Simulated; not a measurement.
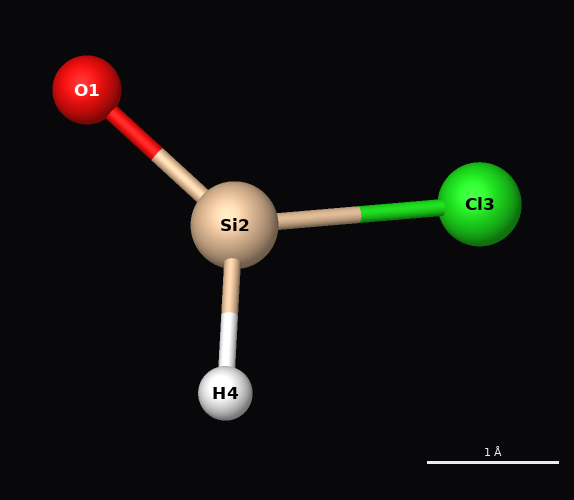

Computed geometry: PBE-D4/def2-SVP optimisation. No frequency run is at hand to confirm it as a minimum.

Give these bond angles: O1–Si2–Cl3, O1–Si2–H4, Cl3–Si2–H4.

```json
{"angle": "O1–Si2–Cl3", "degrees": "125.5"}
{"angle": "O1–Si2–H4", "degrees": "126.5"}
{"angle": "Cl3–Si2–H4", "degrees": "107.9"}
```

Run time: the run behind this (4 atoms in its input) took 4.5 s on 2 threads of Arm Neoverse V1. The host was shared, and the program was a development build.
